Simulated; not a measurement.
# La on Au(100): change of the work function

Wanted: Δφ(θ) for La/Au(100), starting from the hollow site.

Main program and level: unnamed code; plane-wave DFT, LDA, built-in PAW.

**1. The starting structure**

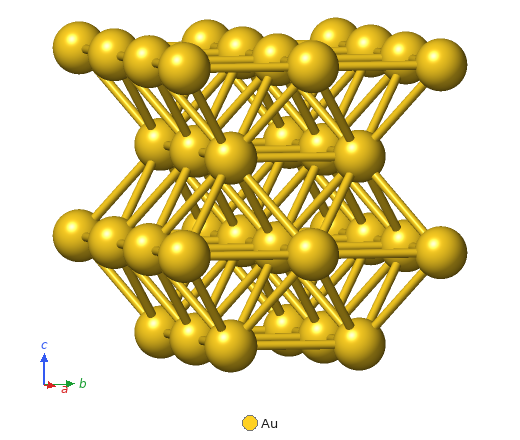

The starting structure, seen from the side, with the c axis up (gold yellow). 3×2×1 cells are drawn. Some periodic images of atoms are drawn too.

The cell holds 4 atoms: 4 Au. Its edges and angles: a = 2.885 Å, b = 2.885 Å, c = 24.120 Å, α = 90.0°, β = 90.0°, γ = 90.0°. Vacuum lies along c.

**2. The clean slab**

The bare slab comes first, as the zero from which every change is counted. The two lowest layers are held at bulk places and the upper ones relax. The dipole correction removes the false field that a one-sided slab makes across the periodic vacuum, so each face gets a flat vacuum level of its own.

File input.yaml:

```yaml
crystal:
  lattice:
    - [2.8849956672, 0.0, 0.0]
    - [0.0, 2.8849956672, 0.0]
    - [0.0, 0.0, 24.12]
  atoms:
    - { symbol: Au, position: [0.5, 0.5, 0.3731343284] }
    - { symbol: Au, position: [0.0, 0.0, 0.4577114428] }
    - { symbol: Au, position: [0.5, 0.5, 0.5422885572] }
    - { symbol: Au, position: [0.0, 0.0, 0.6268656716] }
kpoints:
  mp_grid: { grid: [10, 10, 1] }
hamiltonian:
  xc: lda
scf:
  occupations: { method: fermi_dirac, width: 0.1 }
  convergence: { dr2_threshold: 1.0e-08 }
efield:
  axis: 3
  dipole_correction: true
  ramp_position: 0.97
  ramp_width: 0.06
relax:
  f_tol: 0.02
  max_steps: 60
  constraints: [{ sites: [0, 1] }]
output:
  write_potential: true
  write_density: true
  volumetric_format: npy
```

On the command line:

```bash
dft run input.yaml --threads 4 --pin off --max-ram 12288MiB --backend cpu --events-out ev --progress --plain --runs-dir out
```

Numbers of over 12 decimals in the logs are rounded to 6 here.

Log:

```text
Engine: dft, x86_64-unknown-linux-gnu
Pseudopotentials: kind: paw
Pseudopotential: Au, paw, valence charge 19, recommended cutoff 420 eV (normal), Au.paw
Functional definition: SPW92
  exchange = slater_x
  correlation = pw_c
Crystal: 4 atoms, lattice volume = 200.756 Å³
Basis set: ecut = 420 eV, 3901 PW (Γ)
Bands: 46, of which v1, the nominal top of the filled ones, is band 38 counted from 1 (37 counted from 0)
Symmetry: 8 space group operations
k-points: 21 of 100
Non-local potential: Au, projectors of the file, l = 0: 3, l = 1: 2, l = 2: 2, l = 3: 1
PAW form: soft (Blöchl's): semilocal exchange-correlation on the pseudo side does not see the compensation charge
PAW frozen core: Au, regenerated for the run's functional, and the local potential with it (the file was generated under x = pbe(κ = 0.804, μ = 0.219515), c = pbe(β = 0.066725))
PAW one-centre angular grid: Au, 590 points (default); XC on 64 Gauss nodes
Initial density: superposition of atomic densities (neutral atoms: chi_scale 0, normalization atom), corrected by the library's trained network
Initial wavefunctions: pseudopotential atomic-orbital guess
Functional: x = slater, c = lda
SCF iter   1: F=—  HF=-51458.360975 eV  |F-HF|=—  |Δ(HF+E_count)|=         —  Δρ=6.01e-3  dr2=2.71e-1  ethr=1.77e-3  p=0.000 e·Å  D=3.85e-13 V/Å  ΔV_dip=-0.00 eV  dr2_dipole=8.52e-8  V_vac-E_F(+/−)=5.08/5.08 eV  ⟨swp⟩=8.9  Hψ=4422  notcnv=0  defer=7
efield: sawtooth ramp at fractional position 0.9700 (set: `efield.ramp_position`, or a place that a band, a saddle search or an elastic batch's reference lends), width 0.0600; the density the first Hamiltonian is built on has a dipole p = 0.000 e·Å; the dipole correction subtracts the counter field D = 3.85e-13 V/Å, which shifts the + side's vacuum level by -0.00 eV against the − side's; the planar-averaged density in the ramp window peaks in size at 5.1e-6 e/Å³
preconditioner: auto → LDOS  [metal: Δε(μ)=0.224 eV  Ē_g=8.821 eV  σ=0.100 eV  W_gap=0.49  n_scr=44 (ndim 8)  ℏωp=17.4 eV  f_vac=0.605  D(μ)=1.31/eV (n_scr^D=8)  β→1.0]
SCF iter   2: F=—  HF=-51458.350957 eV  |F-HF|=—  |Δ(HF+E_count)|=   1.00e-2  Δρ=5.11e-3  dr2=8.43e-2  ethr=3.57e-4  p=-0.000 e·Å  D=-1.86e-5 V/Å  ΔV_dip=0.00 eV  dr2_dipole=2.17e-7  V_vac-E_F(+/−)=5.54/5.54 eV  ⟨swp⟩=2.2  Hψ=1729  notcnv=0  defer=32
SCF iter   3: F=—  HF=-51458.334630 eV  |F-HF|=—  |Δ(HF+E_count)|=   1.63e-2  Δρ=1.20e-3  dr2=4.48e-3  ethr=1.11e-4  p=-0.000 e·Å  D=-1.24e-5 V/Å  ΔV_dip=0.00 eV  dr2_dipole=2.35e-8  V_vac-E_F(+/−)=5.41/5.41 eV  ⟨swp⟩=2.0  Hψ=1517  notcnv=0  defer=32
SCF iter   4: F=—  HF=-51458.333619 eV  |F-HF|=—  |Δ(HF+E_count)|=   1.01e-3  Δρ=1.92e-4  dr2=1.28e-4  ethr=5.89e-6  p=-0.000 e·Å  D=-5.79e-6 V/Å  ΔV_dip=0.00 eV  dr2_dipole=3.85e-9  V_vac-E_F(+/−)=5.45/5.45 eV  ⟨swp⟩=3.1  Hψ=1765  notcnv=0  defer=32
SCF iter   5: F=—  HF=-51458.333620 eV  |F-HF|=—  |Δ(HF+E_count)|=   1.27e-6  Δρ=5.05e-5  dr2=7.06e-6  ethr=1.68e-7  p=-0.000 e·Å  D=-2.40e-6 V/Å  ΔV_dip=0.00 eV  dr2_dipole=8.05e-10  V_vac-E_F(+/−)=5.46/5.46 eV  ⟨swp⟩=2.1  Hψ=1429  notcnv=0  defer=32
SCF iter   6: F=—  HF=-51458.333634 eV  |F-HF|=—  |Δ(HF+E_count)|=   1.36e-5  Δρ=2.10e-5  dr2=1.13e-6  ethr=9.30e-9  p=-0.000 e·Å  D=-9.00e-7 V/Å  ΔV_dip=0.00 eV  dr2_dipole=1.12e-10  V_vac-E_F(+/−)=5.46/5.46 eV  ⟨swp⟩=2.8  Hψ=1810  notcnv=0  defer=32
SCF iter   7: F=—  HF=-51458.333633 eV  |F-HF|=—  |Δ(HF+E_count)|=   1.32e-7  Δρ=4.77e-6  dr2=1.02e-7  ethr=1.49e-9  p=-0.000 e·Å  D=-1.66e-7 V/Å  ΔV_dip=0.00 eV  dr2_dipole=1.99e-12  V_vac-E_F(+/−)=5.46/5.46 eV  ⟨swp⟩=2.4  Hψ=1545  notcnv=0  defer=32
SCF iter   8: F=—  HF=-51458.333634 eV  |F-HF|=—  |Δ(HF+E_count)|=   7.41e-8  Δρ=1.85e-6  dr2=1.07e-8  ethr=1.32e-11  p=-0.000 e·Å  D=-2.91e-8 V/Å  ΔV_dip=0.00 eV  dr2_dipole=1.93e-13  V_vac-E_F(+/−)=5.46/5.46 eV  ⟨swp⟩=10.7  Hψ=7086  notcnv=0
SCF iter   9: F=-51458.333634 eV  HF=-51458.333634 eV  |F-HF|=2.84e-9  |Δ(HF+E_count)|=   1.34e-8  Δρ=6.56e-7  dr2=7.82e-10  ethr=1.32e-11  p=-0.000 e·Å  D=-9.75e-9 V/Å  ΔV_dip=0.00 eV  dr2_dipole=1.61e-13  V_vac-E_F(+/−)=5.46/5.46 eV  ⟨swp⟩=9.3  Hψ=6332  notcnv=0
SCF 1 converged in 9 iterations: F = -51458.333634 eV  dr2 = 7.82e-10
  greatest PAW one-centre occupation: 1.003 electrons in one spin orbital (limit 2), on the Au atom at site 1 (counted from 0), in its partial waves of l = 0
relax step   1: F+E_penalty+E_count = -51458.33363358 eV  Δ(F+E_penalty+E_count) = +0.000e0 eV  max|allowed force component| = 3.725e-1 eV/Å  Δτ_max = 0.0000 Å  (9 SCF iters, accepted)
Initial density: handed on by an earlier stage of this run
Initial wavefunctions: those handed on with the density
iter 1 solved again at ethr=1.05e-4 eV; its pass at ethr=3.10e-3 eV (dr2=8.01e-2 eV) is discarded
SCF iter   1: F=—  HF=-51458.371026 eV  |F-HF|=—  |Δ(HF+E_count)|=         —  Δρ=6.25e-3  dr2=7.67e-2  ethr=1.05e-4  p=0.000 e·Å  D=9.37e-7 V/Å  ΔV_dip=-0.00 eV  dr2_dipole=1.03e-3  V_vac-E_F(+/−)=5.43/5.43 eV  ⟨swp⟩=2.0  Hψ=4102  notcnv=0  defer=28
efield: sawtooth ramp at fractional position 0.9700 (set: `efield.ramp_position`, or a place that a band, a saddle search or an elastic batch's reference lends), width 0.0600; the density the first Hamiltonian is built on has a dipole p = 0.000 e·Å; the dipole correction subtracts the counter field D = 9.37e-7 V/Å, which shifts the + side's vacuum level by -0.00 eV against the − side's; the planar-averaged density in the ramp window peaks in size at 6.0e-6 e/Å³
preconditioner: auto → LDOS  [metal: Δε(μ)=0.028 eV  Ē_g=9.119 eV  σ=0.100 eV  W_gap=0.07  n_scr=44 (ndim 8)  ℏωp=17.4 eV  f_vac=0.612  D(μ)=1.24/eV (n_scr^D=8)  β→1.0]
SCF iter   2: F=—  HF=-51458.377317 eV  |F-HF|=—  |Δ(HF+E_count)|=   6.29e-3  Δρ=5.37e-3  dr2=1.24e-1  ethr=1.01e-4  p=-0.008 e·Å  D=-6.92e-3 V/Å  ΔV_dip=0.17 eV  dr2_dipole=5.83e-3  V_vac-E_F(+/−)=5.63/5.47 eV  ⟨swp⟩=2.8  Hψ=1709  notcnv=0  defer=28
SCF iter   3: F=—  HF=-51458.349275 eV  |F-HF|=—  |Δ(HF+E_count)|=   2.80e-2  Δρ=7.81e-4  dr2=1.32e-3  ethr=1.01e-4  p=0.002 e·Å  D=1.63e-3 V/Å  ΔV_dip=-0.04 eV  dr2_dipole=6.93e-5  V_vac-E_F(+/−)=5.41/5.45 eV  ⟨swp⟩=2.0  Hψ=1691  notcnv=0  defer=30
SCF iter   4: F=—  HF=-51458.348980 eV  |F-HF|=—  |Δ(HF+E_count)|=   2.96e-4  Δρ=2.68e-4  dr2=2.32e-4  ethr=1.74e-6  p=0.002 e·Å  D=2.00e-3 V/Å  ΔV_dip=-0.05 eV  dr2_dipole=5.48e-9  V_vac-E_F(+/−)=5.41/5.46 eV  ⟨swp⟩=3.2  Hψ=1974  notcnv=0  defer=31
SCF iter   5: F=—  HF=-51458.348929 eV  |F-HF|=—  |Δ(HF+E_count)|=   5.08e-5  Δρ=6.21e-5  dr2=9.25e-6  ethr=3.05e-7  p=0.003 e·Å  D=2.29e-3 V/Å  ΔV_dip=-0.06 eV  dr2_dipole=1.44e-8  V_vac-E_F(+/−)=5.40/5.46 eV  ⟨swp⟩=2.0  Hψ=1393  notcnv=0  defer=31
SCF iter   6: F=—  HF=-51458.348923 eV  |F-HF|=—  |Δ(HF+E_count)|=   5.95e-6  Δρ=1.86e-5  dr2=8.97e-7  ethr=1.22e-8  p=0.003 e·Å  D=2.36e-3 V/Å  ΔV_dip=-0.06 eV  dr2_dipole=1.42e-8  V_vac-E_F(+/−)=5.40/5.46 eV  ⟨swp⟩=2.2  Hψ=1604  notcnv=0  defer=32
SCF iter   7: F=—  HF=-51458.348923 eV  |F-HF|=—  |Δ(HF+E_count)|=   1.12e-7  Δρ=3.99e-6  dr2=2.85e-8  ethr=1.18e-9  p=0.003 e·Å  D=2.40e-3 V/Å  ΔV_dip=-0.06 eV  dr2_dipole=2.06e-10  V_vac-E_F(+/−)=5.40/5.46 eV  ⟨swp⟩=2.4  Hψ=1698  notcnv=0  defer=32
SCF iter   8: F=-51458.348923 eV  HF=-51458.348923 eV  |F-HF|=1.53e-10  |Δ(HF+E_count)|=   1.82e-8  Δρ=1.56e-6  dr2=4.48e-9  ethr=1.32e-11  p=0.003 e·Å  D=2.41e-3 V/Å  ΔV_dip=-0.06 eV  dr2_dipole=2.84e-10  V_vac-E_F(+/−)=5.40/5.46 eV  ⟨swp⟩=10.4  Hψ=6865  notcnv=0
SCF 2 converged in 8 iterations: F = -51458.348923 eV  dr2 = 4.48e-9
relax step   2: F+E_penalty+E_count = -51458.34892318 eV  Δ(F+E_penalty+E_count) = -1.529e-2 eV  max|allowed force component| = 2.700e-1 eV/Å  Δτ_max = 0.1946 Å  (8 SCF iters, accepted)
SCF iter   1: F=—  HF=-51458.357792 eV  |F-HF|=—  |Δ(HF+E_count)|=         —  Δρ=1.94e-3  dr2=6.37e-3  ethr=9.84e-5  p=0.003 e·Å  D=2.41e-3 V/Å  ΔV_dip=-0.06 eV  dr2_dipole=1.93e-7  V_vac-E_F(+/−)=5.41/5.46 eV  ⟨swp⟩=4.9  Hψ=3029  notcnv=0  defer=33
efield: sawtooth ramp at fractional position 0.9700 (set: `efield.ramp_position`, or a place that a band, a saddle search or an elastic batch's reference lends), width 0.0600; the density the first Hamiltonian is built on has a dipole p = 0.003 e·Å; the dipole correction subtracts the counter field D = 2.41e-3 V/Å, which shifts the + side's vacuum level by -0.06 eV against the − side's; the planar-averaged density in the ramp window peaks in size at 3.7e-6 e/Å³
preconditioner: auto → LDOS  [metal: Δε(μ)=0.011 eV  Ē_g=9.079 eV  σ=0.100 eV  W_gap=0.03  n_scr=44 (ndim 8)  ℏωp=17.4 eV  f_vac=0.611  D(μ)=1.27/eV (n_scr^D=8)  β→1.0]
SCF iter   2: F=—  HF=-51458.358496 eV  |F-HF|=—  |Δ(HF+E_count)|=   7.04e-4  Δρ=1.52e-3  dr2=1.26e-2  ethr=8.39e-6  p=0.005 e·Å  D=4.72e-3 V/Å  ΔV_dip=-0.11 eV  dr2_dipole=1.21e-3  V_vac-E_F(+/−)=5.35/5.46 eV  ⟨swp⟩=2.9  Hψ=1943  notcnv=0  defer=33
SCF iter   3: F=—  HF=-51458.356009 eV  |F-HF|=—  |Δ(HF+E_count)|=   2.49e-3  Δρ=3.06e-4  dr2=3.52e-4  ethr=8.39e-6  p=0.002 e·Å  D=1.86e-3 V/Å  ΔV_dip=-0.04 eV  dr2_dipole=4.25e-5  V_vac-E_F(+/−)=5.42/5.46 eV  ⟨swp⟩=2.0  Hψ=1571  notcnv=0  defer=33
SCF iter   4: F=—  HF=-51458.355958 eV  |F-HF|=—  |Δ(HF+E_count)|=   5.04e-5  Δρ=1.78e-4  dr2=9.72e-5  ethr=4.63e-7  p=0.002 e·Å  D=1.79e-3 V/Å  ΔV_dip=-0.04 eV  dr2_dipole=1.57e-7  V_vac-E_F(+/−)=5.42/5.46 eV  ⟨swp⟩=3.0  Hψ=1935  notcnv=0  defer=33
SCF iter   5: F=—  HF=-51458.355933 eV  |F-HF|=—  |Δ(HF+E_count)|=   2.57e-5  Δρ=7.85e-5  dr2=1.68e-5  ethr=1.28e-7  p=0.002 e·Å  D=1.64e-3 V/Å  ΔV_dip=-0.04 eV  dr2_dipole=1.64e-9  V_vac-E_F(+/−)=5.42/5.46 eV  ⟨swp⟩=2.0  Hψ=1330  notcnv=0  defer=33
SCF iter   6: F=—  HF=-51458.355930 eV  |F-HF|=—  |Δ(HF+E_count)|=   3.12e-6  Δρ=1.67e-5  dr2=1.12e-6  ethr=2.21e-8  p=0.002 e·Å  D=1.59e-3 V/Å  ΔV_dip=-0.04 eV  dr2_dipole=3.16e-9  V_vac-E_F(+/−)=5.42/5.46 eV  ⟨swp⟩=2.0  Hψ=1418  notcnv=0  defer=33
SCF iter   7: F=—  HF=-51458.355930 eV  |F-HF|=—  |Δ(HF+E_count)|=   3.88e-7  Δρ=3.49e-6  dr2=3.09e-8  ethr=1.47e-9  p=0.002 e·Å  D=1.57e-3 V/Å  ΔV_dip=-0.04 eV  dr2_dipole=6.04e-12  V_vac-E_F(+/−)=5.42/5.46 eV  ⟨swp⟩=2.0  Hψ=1479  notcnv=0  defer=33
SCF iter   8: F=-51458.355930 eV  HF=-51458.355930 eV  |F-HF|=1.34e-9  |Δ(HF+E_count)|=   1.34e-9  Δρ=8.30e-7  dr2=1.91e-9  ethr=1.32e-11  p=0.002 e·Å  D=1.57e-3 V/Å  ΔV_dip=-0.04 eV  dr2_dipole=4.99e-12  V_vac-E_F(+/−)=5.42/5.46 eV  ⟨swp⟩=10.5  Hψ=7043  notcnv=0
SCF 3 converged in 8 iterations: F = -51458.355930 eV  dr2 = 1.91e-9
relax step   3: F+E_penalty+E_count = -51458.35592993 eV  Δ(F+E_penalty+E_count) = -7.007e-3 eV  max|allowed force component| = 4.011e-3 eV/Å  Δτ_max = 0.0625 Å  (8 SCF iters, accepted)
NSCF: frozen V_eff on 21 k-points
the band table was solved once a step of the walk had ended and its energy, with any forces and stress, was formed, with the checks that follow a solve (5140 applications of the Hamiltonian). They found nothing against the state; the energy, forces and stress were not computed again (output.eigenvalues in the input reference)
WARN: The output density's exchange-correlation potential varies sharply where the density is thin. Do not read a vacuum level from v_tot or v_xc, or from such a field of the output density. On a cell that repeats whose density bears no net charge and no dipole along the vacuum's axis use v_es (v_loc + v_h of the components); under efield.dipole_correction with no amplitude use v_es + v_field, which holds any externa [...]
SCF converged after 8 iterations
Free energy (F): -51458.355930 eV
Harris-Foulkes:  -51458.355930 eV  (|F-HF|=1.34e-9)
Internal energy: -51458.314157 eV  (E = F + TS)
E sigma→0 (E₀):  -51458.335043 eV
Entropy (-TS):   -0.041773 eV (-10.443 meV/atom)
Fermi energy:    3.255371 eV
Dipole field:    D = 0.001567 V/Å  (p = 0.001739 e·Å, saw-weighted, corrected)
Work function:   Φ+ = 5.4203 eV   Φ− = 5.4581 eV
Levels:          The Fermi level and band energies are counted from a zero that moves with the ramp; work functions are not
--- Per-component energies (eV) ---
  E_band       = -2130.046301
  E_kinetic    = 2419.017535
  E_local      = -122014.038142  (includes V_loc(G=0)·N_el)
  E_nonlocal   = 326.316828
  E_hartree    = 59852.610522
  E_xc         = -904.230526
  E_vxc        = -1096.623976  (∫ρ·V_xc dr)
  E_paw        = -37694.593282  (= ΣΔE_a)
  E_vpaw       = -1469.944331  (= ΣTr[D̂ρ^β])
  E_aug_tail   = 0.005377  (compensation charges beyond the density's cutoff)
  E_efield     = 0.000001  (sawtooth field / dipole correction)
  E_vefield    = 0.005402  (∫n·V_field dr)
  E_ewald      = 46554.506659
  E_core_change = 2.090871  (= ΣΔE_core)
  E_smearing   = -0.041773  (= −TS)
  E_closure    = -0.000000  (closes the sum)
  Σ components = -51458.355930   (vs F -51458.355930, Δ=0.00e0)
--- Forces (eV/Å), atoms counted from 1 ---
  atom   1  Au     0.00000000    -0.00000000     0.36678189
  atom   2  Au    -0.00000000     0.00000000    -0.36931538
  atom   3  Au     0.00000000     0.00000000     0.00401130
  atom   4  Au    -0.00000000     0.00000000    -0.00147441
  max |Σ_I F_I| component: 3.40e-6 eV/Å
--- Band table (eV; the first three rows and the last of 21) ---
  k-point 0: bands = [... 34 lower, 0.8521, 1.2989, 1.4404, 1.5610, 1.5610, 2.8324, 4.6720, 8.5017, ... 4 higher]
  k-point 1: bands = [... 34 lower, 1.0557, 1.1436, 1.3434, 1.3739, 1.6113, 3.2643, 5.2668, 8.6505, ... 4 higher]
  k-point 2: bands = [... 34 lower, 0.9226, 0.9631, 1.3661, 1.5791, 1.7037, 4.1552, 6.5345, 8.8957, ... 4 higher]
  k-point 20: bands = [... 34 lower, 2.0722, 2.1585, 5.3282, 5.3282, 7.8852, 7.8852, 8.2961, 8.3224, ... 4 higher]
--- Relaxed structure (3 steps of the walk, 3 accepted, 0 SCFs on fresh bases) ---
  F+E_penalty+E_count = -51458.35592993 eV   max|allowed force component| = 4.011e-3 eV/Å
  atoms:
    - { symbol: Au, position: [0.5, 0.5, 0.373134] }
    - { symbol: Au, position: [0.0, 0.0, 0.457711] }
    - { symbol: Au, position: [0.5, 0.5, 0.540250] }
    - { symbol: Au, position: [-8.89994399508649e-18, 0.0, 0.621387] }
```

Elapsed: 8.4 s, on 4 threads of Intel Xeon 6975P-C (Granite Rapids), shared host; peak memory 0.57 GiB; 31 s of CPU time.

Step by step:

```csv
step,energy less that of the first step (eV),largest force component (eV/Å)
1,0.0000,0.3725
2,-0.0153,0.2700
3,-0.0223,0.0040
```

Forces are held to the 8 operations that the run works with; a distortion that breaks them can't arise in this run.

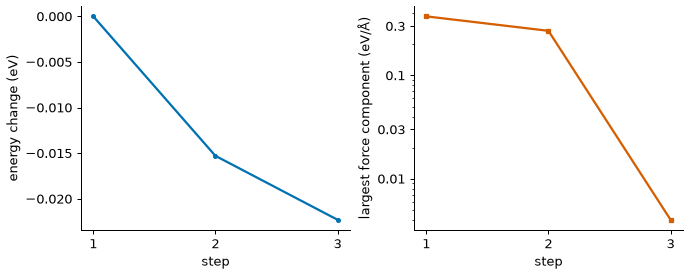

Energy and largest force along the relaxation.

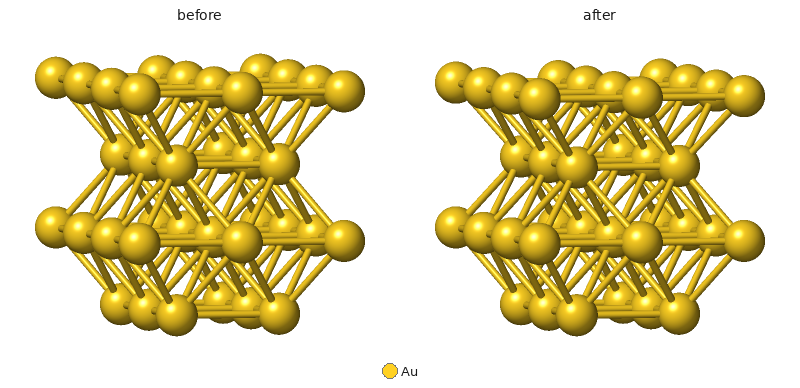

The structure before and after the relaxation, drawn at the same scale.

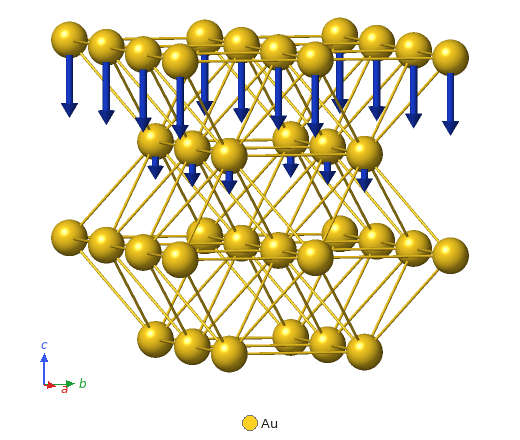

Displacements in the relaxation, exaggerated; the longest in the cell stands for 0.13 Å. 3×2×1 cells are drawn. Some periodic images of atoms are drawn too.

The atoms that moved most (Å):

```csv
atom,dx,dy,dz,length
Au4,0.000,0.000,-0.132,0.132
Au3,0.000,0.000,-0.049,0.049
```

The relaxed structure:

```xyz
4
Lattice="2.8850 0.0000 0.0000 0.0000 2.8850 0.0000 0.0000 0.0000 24.1200" Properties=species:S:1:pos:R:3
Au    1.4425    1.4425    9.0000
Au    0.0000    0.0000   11.0400
Au    1.4425    1.4425   13.0308
Au    0.0000    0.0000   14.9878
```

This step gave:

| Item | Value |
| --- | --- |
| energy at zero smearing | -51458.3350 eV |
| work function, upper face | 5.420 eV |
| work function, lower face | 5.458 eV |
| dipole along the normal | 0.001739 e·Å |
| step between the vacuum levels | -0.03779 eV |

Running mean over 2.04 Å of the planar mean; the ramp of the sawtooth is left out. Table of electron's electrostatic potential energy less the Fermi level by z:

```csv
z (Å),electron's electrostatic potential energy less the Fermi level (eV)
3,5.46
4,5.46
5,5.46
6,5.42
7,4.82
8,-1.66
9,-7.72
10,-8.30
11,-8.56
12,-8.99
13,-8.74
14,-9.12
15,-7.90
16,-1.60
17,4.79
18,5.38
19,5.42
20,5.42
21,5.42
```

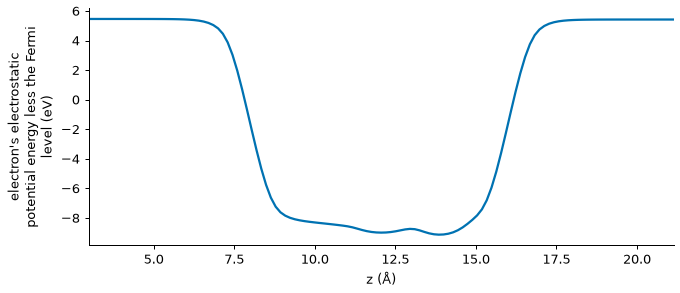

Electron's electrostatic potential energy less the Fermi level, plotted against z.

The relaxation took 3 steps and lowered the energy by 0.022 eV; the largest force on the free atoms ends at 0.0040 eV/Å.

The work function of the upper face is 5.42 eV.

(Continued in part 2 of 5.)

[Logs are printed without paths, hosts, clocks, repeated set-up lines and the standing remarks that a program may print on its own settings, such as how far it seeks lower states.]

[Hosts, paths, dates, database ids (printed as entryN), source tags and the programs' standing remarks are cut or masked in the printed files.]

[Maps of the electrostatic potential energy from the program leave out the sawtooth potential of an applied field or a dipole correction, so their vacuum need not be flat; planar profiles and work functions include it.]
